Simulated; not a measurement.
# Scatterers in a linear Y chain

Which defect blocks the current most, and in which spin?

Calculated with an electronic-structure code; DFT PBEsol, plane waves, PAW; relaxation of a chain's period, in the first sound run; inputs show where later runs differ.

**1. The starting structure**

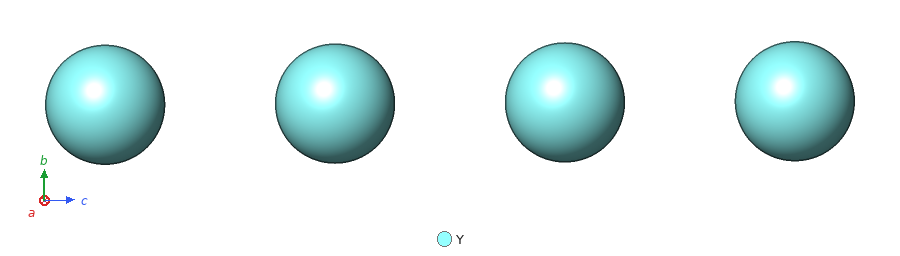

Start, viewed from the side, with the c axis across the page; yttrium teal. 1×1×3 cells are drawn. Some periodic images of atoms are drawn too.

The cell holds 1 atom: 1 Y. Cell: a = 7.500 Å, b = 7.500 Å, c = 3.534 Å, α = 90.0°, β = 90.0°, γ = 90.0°. Vacuum lies along a and b. The structure's axis is c.

**2. The relaxed wire**

Band widths follow the bond lengths, so the chain is relaxed first. The atoms and the third cell vector are free; the box across stays fixed as vacuum. Moments are seeded so that a magnetic state can form if it lies lower. A Fermi-Dirac smearing is set since the result may be a metal. The pressure printed is a third of the stress's trace over the whole box, vacuum included; only the stress along the axis is relaxed.

input.yaml

```yaml
crystal:
  lattice:
    - [7.5, 0.0, 0.0]
    - [0.0, 7.5, 0.0]
    - [0.0, 0.0, 3.534]
  atoms:
    - { symbol: "Y", position: [0.5, 0.5, 0.0], spin: 1.0 }
magnetization:
  spin_polarized: true
kpoints:
  mp_grid: { grid: [1, 1, 23] }
scf:
  occupations: { method: fermi_dirac, width: 0.05 }
hamiltonian:
  xc: pbesol
relax:
  cell: { fix: [a, b, alpha, beta, gamma] }
  max_steps: 60
```

Started as:

```console
$ dft run input.yaml --threads 4 --pin off --max-ram 8192MiB --backend cpu --events-out ev --progress --plain --runs-dir out
```

Numbers of over 12 decimals in the logs are rounded to 6 here.

Output:

```text
Engine: dft, x86_64-unknown-linux-gnu
Pseudopotentials: kind: paw
Pseudopotential: Y, paw, valence charge 11, recommended cutoff 420 eV (normal), Y.paw
Functional definition: PBEsol
  exchange = pbesol_x
  correlation = pbesol_c
Crystal: 1 atoms, lattice volume = 198.787 Å³
Basis set: ecut = 420 eV, 3891 PW (Γ), exchange–correlation on 108×108×48 points (8 copies of the dense FFT grid, shifted against one another)
Bands: 10, of which v1, the nominal top of the filled ones, is band 6 counted from 1 (5 counted from 0)
Symmetry: 16 space group operations
Space group: P4/mmm (ITA 123), of the structure as read, at distance tolerance 5.8e-5 Å
Magnetic group: BNS 123.339 (UNI 999), of the structure as read, at distance tolerance 5.8e-5 Å
k-points: 12 of 23
Non-local potential: Y, projectors of the file, l = 0: 3, l = 1: 2, l = 2: 2, l = 3: 1
PAW form: soft (Blöchl's): semilocal exchange-correlation on the pseudo side does not see the compensation charge
PAW frozen core: Y, regenerated for the run's functional, and the local potential with it (the file was generated under x = pbe(κ = 0.804, μ = 0.219515), c = pbe(β = 0.066725))
PAW one-centre angular grid: Y, 590 points (default); XC on 64 Gauss nodes
Initial density: superposition of atomic densities (neutral atoms: chi_scale 0, normalization atom)
Starting moments: Σ|m| = 1 μB on 1 of 1 site
Initial wavefunctions: pseudopotential atomic-orbital guess
Functional: x = pbesol(κ = 0.804, μ = 0.123457), c = pbesol(β = 0.046)
SCF iter   1: F=—  HF=-3791.922392 eV  |F-HF|=—  |Δ(HF+E_count)|=         —  Δρ=9.42e-3 (↑9.42e-3 ↓4.56e-3)  dr2=8.82e-1  dr2_m=1.94e-2  M=1.224 μB ∫|m|=1.224 μB  β_m=0.30  ethr=3.10e-3  ⟨swp⟩=4.0  Hψ=1316  notcnv=0
Mixer restart at iter 1: flushing history
preconditioner: auto → LDOS  [metal: Δε(μ)=0.076 eV  Ē_g=1.922 eV  σ=0.050 eV  W_gap=0.36  n_scr=12 (ndim 8)  ℏωp=4.6 eV  f_vac=0.454  D(μ)=3.83/eV (n_scr^D=14)]
spin=Collinear: LDOS preconditioning applied to the charge; magnetization (m = ρ↑ − ρ↓) channel mixes plain (no charge-response kernel on spin).
SCF iter   2: F=—  HF=-3791.872540 eV  |F-HF|=—  |Δ(HF+E_count)|=   4.99e-2  Δρ=7.10e-3 (↑7.10e-3 ↓3.24e-3)  dr2=4.98e-1  dr2_m=1.31e-2  M=1.313 μB ∫|m|=1.313 μB  β_m=0.65  ethr=3.10e-3  ⟨swp⟩=1.3  Hψ=445  notcnv=0
SCF iter   3: F=—  HF=-3791.823100 eV  |F-HF|=—  |Δ(HF+E_count)|=   4.94e-2  Δρ=1.90e-3 (↑1.90e-3 ↓1.78e-3)  dr2=1.67e-2  dr2_m=8.44e-4  M=1.531 μB ∫|m|=1.531 μB  β_m=0.82  ethr=3.10e-3  ⟨swp⟩=2.7  Hψ=415  notcnv=0
SCF iter   4: F=—  HF=-3791.850512 eV  |F-HF|=—  |Δ(HF+E_count)|=         —  Δρ=5.00e-4 (↑4.20e-4 ↓5.00e-4)  dr2=3.34e-3  dr2_m=1.17e-5  M=1.540 μB ∫|m|=1.540 μB  β_m=0.82  ethr=1.52e-4  ⟨swp⟩=2.1  Hψ=428  notcnv=0
Mixer restart at iter 4: flushing history
SCF iter   5: F=—  HF=-3791.850426 eV  |F-HF|=—  |Δ(HF+E_count)|=   8.67e-5  Δρ=2.11e-4 (↑1.80e-4 ↓2.11e-4)  dr2=3.55e-4  dr2_m=1.11e-5  M=1.538 μB ∫|m|=1.538 μB  β_m=0.91  ethr=3.04e-5  ⟨swp⟩=2.8  Hψ=387  notcnv=0
SCF iter   6: F=—  HF=-3791.850762 eV  |F-HF|=—  |Δ(HF+E_count)|=   3.37e-4  Δρ=9.39e-5 (↑4.79e-5 ↓9.39e-5)  dr2=6.76e-5  dr2_m=3.25e-6  M=1.536 μB ∫|m|=1.536 μB  β_m=0.96  ethr=3.23e-6  ⟨swp⟩=2.1  Hψ=283  notcnv=0
SCF iter   7: F=—  HF=-3791.850820 eV  |F-HF|=—  |Δ(HF+E_count)|=   5.76e-5  Δρ=2.43e-5 (↑2.43e-5 ↓1.84e-5)  dr2=1.55e-6  dr2_m=6.69e-7  M=1.536 μB ∫|m|=1.536 μB  β_m=0.98  ethr=6.14e-7  ⟨swp⟩=2.2  Hψ=322  notcnv=0
SCF iter   8: F=—  HF=-3791.850826 eV  |F-HF|=—  |Δ(HF+E_count)|=   6.36e-6  Δρ=8.30e-6 (↑8.30e-6 ↓5.92e-6)  dr2=1.53e-7  dr2_m=6.84e-8  M=1.536 μB ∫|m|=1.536 μB  β_m=0.99  ethr=1.41e-8  ⟨swp⟩=2.2  Hψ=403  notcnv=0
SCF iter   9: F=—  HF=-3791.850827 eV  |F-HF|=—  |Δ(HF+E_count)|=   6.86e-7  Δρ=1.78e-6 (↑1.78e-6 ↓1.16e-6)  dr2=1.44e-8  dr2_m=9.35e-10  M=1.537 μB ∫|m|=1.537 μB  β_m=0.95  ethr=1.39e-9  ⟨swp⟩=2.2  Hψ=407  notcnv=0
SCF iter  10: F=-3791.850827 eV  HF=-3791.850827 eV  |F-HF|=1.97e-9  |Δ(HF+E_count)|=   7.46e-9  Δρ=4.08e-7 (↑4.08e-7 ↓3.37e-7)  dr2=1.22e-9  dr2_m=7.72e-11  M=1.537 μB ∫|m|=1.537 μB  ethr=1.31e-10  ⟨swp⟩=1.8  Hψ=809  notcnv=0
SCF 1 converged in 10 iterations: F = -3791.850827 eV  dr2 = 1.22e-9
  greatest PAW one-centre occupation: 0.993 electrons in one spin orbital (limit 2), on the Y atom at site 0 (counted from 0), in its partial waves of l = 0
relax step   1: F+E_penalty+E_count = -3791.85082692 eV  Δ(F+E_penalty+E_count) = +0.000e0 eV  max|allowed force component| = 0.000e0 eV/Å  Δτ_max = 0.0000 Å  P = -0.937 GPa  Ω = 198.787 Å³  fix = [a, b, alpha, beta, gamma]  reactions: a -0.516, b -0.516 GPa  (10 SCF iters, dr2 threshold 1.00e-7 eV, accepted)
Crystal: 1 atoms, lattice volume = 193.211 Å³
Basis set: ecut = 420 eV, 3787 PW (Γ), exchange–correlation on 108×108×48 points (8 copies of the dense FFT grid, shifted against one another)
Initial density: handed on by an earlier stage of this run
Starting moments: Σ|m| = 1 μB on 1 of 1 site; this step starts from the density that it was given
Initial wavefunctions: those handed on with the density
iter 1 solved again at ethr=4.46e-5 eV; its pass at ethr=3.10e-3 eV (dr2=4.91e-3 eV) is discarded
SCF iter   1: F=—  HF=-3791.905923 eV  |F-HF|=—  |Δ(HF+E_count)|=         —  Δρ=8.02e-4 (↑8.02e-4 ↓3.25e-4)  dr2=5.22e-3  dr2_m=2.47e-4  M=1.542 μB ∫|m|=1.542 μB  β_m=0.30  ethr=4.46e-5  ⟨swp⟩=1.3  Hψ=1734  notcnv=0
preconditioner: auto → LDOS  [metal: Δε(μ)=0.100 eV  Ē_g=1.883 eV  σ=0.050 eV  W_gap=0.46  n_scr=12 (ndim 8)  ℏωp=4.6 eV  f_vac=0.437  D(μ)=2.10/eV (n_scr^D=8)]
spin=Collinear: LDOS preconditioning applied to the charge; magnetization (m = ρ↑ − ρ↓) channel mixes plain (no charge-response kernel on spin).
SCF iter   2: F=—  HF=-3791.907442 eV  |F-HF|=—  |Δ(HF+E_count)|=   1.52e-3  Δρ=6.30e-4 (↑6.30e-4 ↓1.99e-4)  dr2=2.60e-3  dr2_m=1.59e-4  M=1.549 μB ∫|m|=1.549 μB  β_m=0.60  ethr=4.46e-5  ⟨swp⟩=1.1  Hψ=247  notcnv=0
preconditioner: auto → none  [insulator: Δε(μ)=0.112 eV  Ē_g=1.874 eV  σ=0.050 eV  W_gap=0.51  n_scr=12 (ndim 8)  ℏωp=4.6 eV  f_vac=0.438  D(μ)=2.15/eV (n_scr^D=8)  ε∞_Penn≈7.1]
SCF iter   3: F=—  HF=-3791.908431 eV  |F-HF|=—  |Δ(HF+E_count)|=   9.89e-4  Δρ=1.52e-4 (↑1.52e-4 ↓1.07e-4)  dr2=3.52e-5  dr2_m=1.71e-5  M=1.567 μB ∫|m|=1.567 μB  β_m=0.65  ethr=2.37e-5  ⟨swp⟩=2.1  Hψ=284  notcnv=0
SCF iter   4: F=—  HF=-3791.908518 eV  |F-HF|=—  |Δ(HF+E_count)|=   8.67e-5  Δρ=5.58e-5 (↑5.58e-5 ↓4.95e-5)  dr2=3.26e-6  dr2_m=3.58e-6  M=1.571 μB ∫|m|=1.571 μB  β_m=0.78  ethr=3.20e-7  ⟨swp⟩=2.7  Hψ=393  notcnv=0
[...]
SCF iter   6: F=—  HF=-3791.979832 eV  |F-HF|=—  |Δ(HF+E_count)|=   2.81e-6  Δρ=6.35e-6 (↑3.68e-6 ↓6.35e-6)  dr2=3.74e-8  dr2_m=4.10e-8  M=1.672 μB ∫|m|=1.672 μB  β_m=0.94  ethr=9.27e-9  ⟨swp⟩=2.8  Hψ=420  notcnv=0
iter 7 did not close the SCF: its close was put off for a magnetic moment that had not settled (scf_convergence_deferred on its scf_iter line)
SCF iter   7: F=-3791.979832 eV  HF=-3791.979832 eV  |F-HF|=8.96e-9  |Δ(HF+E_count)|=   2.00e-7  Δρ=1.98e-6 (↑1.98e-6 ↓9.51e-7)  dr2=4.72e-9  dr2_m=2.86e-9  M=1.672 μB ∫|m|=1.672 μB  β_m=0.97  ethr=3.40e-10  ⟨swp⟩=2.6  Hψ=867  notcnv=0
SCF iter   8: F=-3791.979832 eV  HF=-3791.979832 eV  |F-HF|=6.11e-10  |Δ(HF+E_count)|=   1.60e-8  Δρ=4.97e-7 (↑3.53e-7 ↓4.97e-7)  dr2=3.45e-10  dr2_m=2.33e-10  M=1.672 μB ∫|m|=1.672 μB  ethr=4.30e-11  ⟨swp⟩=1.5  Hψ=744  notcnv=0
SCF 3 converged in 8 iterations: F = -3791.979832 eV  dr2 = 3.45e-10
relax step   3: F+E_penalty+E_count = -3791.97983246 eV  Δ(F+E_penalty+E_count) = -7.129e-2 eV  max|allowed force component| = 0.000e0 eV/Å  Δτ_max = 0.0000 Å  P = -0.589 GPa  Ω = 183.520 Å³  energy of the carried Pulay correction = +2.798e-5 eV  fix = [a, b, alpha, beta, gamma]  reactions: a -0.530, b -0.530 GPa  (8 SCF iters, dr2 threshold 1.00e-7 eV, accepted)
[...]
relax step   4: F+E_penalty+E_count = -3792.02350987 eV  Δ(F+E_penalty+E_count) = -4.368e-2 eV  max|allowed force component| = 0.000e0 eV/Å  Δτ_max = 0.0000 Å  P = -0.779 GPa  Ω = 175.123 Å³  energy of the carried Pulay correction = +4.447e-5 eV  fix = [a, b, alpha, beta, gamma]  reactions: a -0.533, b -0.533 GPa  (22 SCF iters, dr2 threshold 1.00e-7 eV, accepted)
[...]
relax step   5: F+E_penalty+E_count = -3792.07062530 eV  Δ(F+E_penalty+E_count) = -4.712e-2 eV  max|allowed force component| = 0.000e0 eV/Å  Δτ_max = 0.0000 Å  P = -0.435 GPa  Ω = 165.433 Å³  energy of the carried Pulay correction = +6.459e-5 eV  fix = [a, b, alpha, beta, gamma]  reactions: a -0.578, b -0.578 GPa  (10 SCF iters, dr2 threshold 1.00e-7 eV, accepted)
[...]
relax step   6: F+E_penalty+E_count = -3792.07132640 eV  Δ(F+E_penalty+E_count) = -7.011e-4 eV  max|allowed force component| = 0.000e0 eV/Å  Δτ_max = 0.0000 Å  P = -0.396 GPa  Ω = 164.126 Å³  energy of the carried Pulay correction = +6.739e-5 eV  fix = [a, b, alpha, beta, gamma]  reactions: a -0.581, b -0.581 GPa  (9 SCF iters, dr2 threshold 5.68e-8 eV, accepted)
Basis set: ecut = 420 eV, 3225 PW (Γ), exchange–correlation on 108×108×40 points (8 copies of the dense FFT grid, shifted against one another)
Initial wavefunctions: pseudopotential atomic-orbital guess (no wavefunctions were taken with the density)
iter 1 solved again at ethr=7.20e-8 eV; its pass at ethr=3.10e-3 eV (dr2=7.92e-6 eV) is discarded
SCF iter   1: F=—  HF=-3792.071259 eV  |F-HF|=—  |Δ(HF+E_count)|=         —  Δρ=5.83e-6 (↑5.82e-6 ↓5.83e-6)  dr2=2.81e-8  dr2_m=1.34e-12  M=0.000 μB ∫|m|=0.000 μB  β_m=0.65  ethr=7.20e-8  ⟨swp⟩=4.1  Hψ=2268  notcnv=0
preconditioner: auto → none  [insulator: Δε(μ)=0.261 eV  Ē_g=2.124 eV  σ=0.050 eV  W_gap=0.75  n_scr=12 (ndim 8)  ℏωp=5.0 eV  f_vac=0.468  D(μ)=2.37/eV (n_scr^D=8)  ε∞_Penn≈6.6]
SCF iter   2: F=—  HF=-3792.071261 eV  |F-HF|=—  |Δ(HF+E_count)|=   1.51e-6  Δρ=2.04e-6 (↑2.04e-6 ↓2.04e-6)  dr2=6.68e-9  dr2_m=6.32e-13  M=0.000 μB ∫|m|=0.000 μB  β_m=0.51  ethr=2.55e-10  ⟨swp⟩=2.6  Hψ=380  notcnv=0
SCF iter   3: F=—  HF=-3792.071261 eV  |F-HF|=—  |Δ(HF+E_count)|=   1.54e-8  Δρ=1.04e-6 (↑1.04e-6 ↓1.04e-6)  dr2=7.36e-10  dr2_m=4.13e-13  M=0.000 μB ∫|m|=0.000 μB  β_m=0.61  ethr=6.07e-11  ⟨swp⟩=2.2  Hψ=282  notcnv=0
SCF iter   4: F=—  HF=-3792.071261 eV  |F-HF|=—  |Δ(HF+E_count)|=   5.37e-9  Δρ=9.68e-8 (↑9.68e-8 ↓9.58e-8)  dr2=1.69e-11  dr2_m=1.78e-13  M=0.000 μB ∫|m|=0.000 μB  β_m=0.75  ethr=6.70e-12  ⟨swp⟩=2.4  Hψ=364  notcnv=0
SCF iter   5: F=—  HF=-3792.071261 eV  |F-HF|=—  |Δ(HF+E_count)|=  1.88e-10  Δρ=2.14e-8 (↑2.14e-8 ↓1.51e-8)  dr2=4.29e-12  dr2_m=8.45e-14  M=0.000 μB ∫|m|=0.000 μB  β_m=0.88  ethr=1.00e-12  ⟨swp⟩=1.8  Hψ=265  notcnv=0
SCF iter   6: F=-3792.071261 eV  HF=-3792.071261 eV  |F-HF|=2.27e-12  |Δ(HF+E_count)|=  1.14e-11  Δρ=5.50e-9 (↑3.93e-9 ↓5.50e-9)  dr2=6.27e-14  dr2_m=1.87e-14  M=0.000 μB ∫|m|=0.000 μB  ethr=1.00e-12  ⟨swp⟩=4.0  Hψ=886  notcnv=0
the starting moments were not kept: the SCF closed with an absolute magnetisation of 1.2e-6 μB, where they sum to 1 μB in size (1 site). That is at most 0.1 of that sum. Measured as dr2_m measures the in/out step, that magnetisation stands 1.2e-13 eV from none, at or under the dr2_threshold of 1.0e-11 eV: it is no larger than a step whose dr2_m would equal this threshold.
SCF 7 converged in 6 iterations: F = -3792.071261 eV  dr2 = 6.27e-14
relax step   7: F+E_penalty+E_count = -3792.07126098 eV  Δ(F+E_penalty+E_count) = +6.542e-5 eV  max|allowed force component| = 0.000e0 eV/Å  Δτ_max = 0.0000 Å  P = -0.396 GPa  Ω = 164.126 Å³  fix = [a, b, alpha, beta, gamma]  reactions: a -0.581, b -0.581 GPa  stress off target by 2.47e-2 GPa on what of the cell is left free  SCF on the basis re-selected at this cell (its energy is not comparable with the rows above)  (6 SCF iters)
basis re-selected at this cell: Δ(F+E_penalty+E_count) = +6.542e-5 eV, ΔP = -0.000 GPa vs the last step (what re-selecting the basis moved, of the pressure what is left beyond the Pulay correction that the steps carried, after the strain that the cell walked since its last selection, with what the two solves' SCF thresholds leave and, on support functions, any second-order correction that the steps lacked; it is no measure of the basis error at this ecutwfc). The dense FFT grid was sized anew with the basis: this SCF ran on 54×54×20 points, the steps before it on 54×54×24, so part of this shift can come from that change (see relax.cell in the input reference). [rest of the remark cut]
SCF converged after 6 iterations
Magnetization: 0.0000 μB (5.5000 up, 5.5000 down)
Absolute magnetization: 0.0000 μB (∫|ρ↑−ρ↓|, with the PAW one-centre terms)
Spin contamination: 0.0000 ħ² per cell (⟨S²⟩ above its minimum at these occupations)
Per-site moments (μB) at R_I (Å): [(5.097686138864554e-7, 1.203594)]
Free energy (F): -3792.071261 eV
Harris-Foulkes:  -3792.071261 eV  (|F-HF|=2.27e-12)
Internal energy: -3792.051420 eV  (E = F + TS)
E sigma→0 (E₀):  -3792.061340 eV
Entropy (-TS):   -0.019841 eV (-19.841 meV/atom)
Fermi energy:    -0.484707 eV
--- Per-component energies (eV) ---
  E_band       = -234.143194
  E_kinetic    = 304.834259
  E_local      = -1496.124606  (includes V_loc(G=0)·N_el)
  E_nonlocal   = 53.078124
  E_hartree    = 576.914003
  E_xc         = -169.099065
  E_vxc        = -194.755666  (∫ρ·V_xc dr)
  E_paw        = -2773.743872  (= ΣΔE_a)
  E_vpaw       = -55.003306  (= ΣTr[D̂ρ^β])
  E_aug_tail   = 0.000002  (compensation charges beyond the density's cutoff)
  E_ewald      = -288.059037
  E_core_change = 0.148773  (= ΣΔE_core)
  E_smearing   = -0.019841  (= −TS)
  E_closure    = 0.000000  (closes the sum)
  Σ components = -3792.071261   (vs F -3792.071261, Δ=0.00e0)
--- Forces (eV/Å), atoms counted from 1 ---
  atom   1  Y      0.00000000    -0.00000000     0.00000000
  max |Σ_I F_I| component: 4.42e-29 eV/Å
--- Stress (GPa, compression-positive) ---
       -0.581143       0.000000       0.000000
        0.000000      -0.581143       0.000000
        0.000000       0.000000      -0.024685
  P = ⅓ Tr σ = -0.3957 GPa (-3.957 kbar)
--- Relaxed structure (6 steps of the walk, 6 accepted, 1 SCFs on fresh bases) ---
  F+E_penalty+E_count = -3792.07126098 eV   max|allowed force component| = 0.000e0 eV/Å   (the final SCF, on the basis selected at the relaxed cell)
  cell:  # Å, volume = 164.1265 Å³
    - [7.5, 0.0, 0.0]
    - [0.0, 7.5, 0.0]
    - [0.0, 0.0, 2.917804]
  atoms:
    - { symbol: Y, position: [0.5, 0.5, 0.0] }
```

Run time: 5.8 s. Hardware: 4 threads of Intel Xeon Platinum 8488C (Sapphire Rapids), shared host; peak memory 0.51 GiB; 20 s of CPU time.

The steps of the relaxation:

```tsv
step	energy less that of the first step (eV)	largest force component (eV/Å)	pressure (GPa)	volume (Å³)
1	0.0000	0.0000	-0.94	198.79
2	-0.0577	0.0000	-0.85	193.21
3	-0.1290	0.0000	-0.59	183.52
4	-0.1727	0.0000	-0.78	175.12
5	-0.2198	0.0000	-0.44	165.43
6	-0.2205	0.0000	-0.40	164.13
7*	-0.2204	0.0000	-0.40	164.13
```

Relaxation steps marked * repeat the geometry before them on a plane-wave basis chosen anew for their cell, so energy and pressure can jump there.

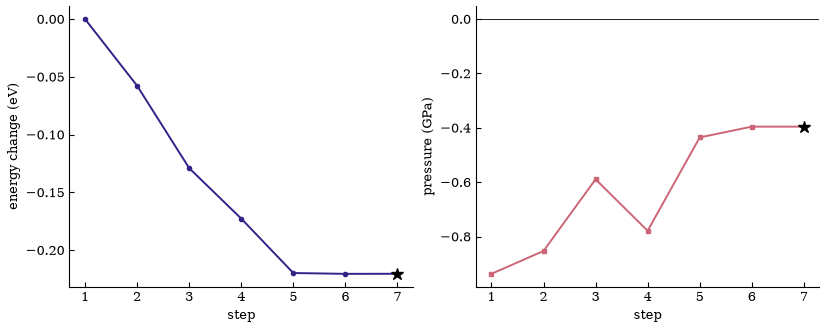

Energy and pressure along the relaxation. Stars mark steps on a basis chosen anew.

```tsv
cell as run	before	after	change
c (Å)	3.534	2.918	-17.4 %
```

Final coordinates:

```xyz
1
Lattice="7.5000 0.0000 0.0000 0.0000 7.5000 0.0000 0.0000 0.0000 2.9178" Properties=species:S:1:pos:R:3
Y     3.7500    3.7500    0.0000
```

Numbers from this step:

| Quantity | Value |
| --- | --- |
| energy at zero smearing | -3792.0613 eV |
| cell length along the wire | 2.918 Å |

The cell's length comes to 2.918 Å with no moment. That is -17 % against the start, more than a small adjustment.

The cell shrank by 17.4 % in its periodic edges.

(Continued in part 2 of 7.)

[Logs are printed without paths, hosts, clocks, repeated set-up lines and the standing remarks that a program may print on its own settings, such as how far it seeks lower states.]

[Hosts, paths, dates, database ids (printed as entryN), source tags and the programs' standing remarks are cut or masked in the printed files.]
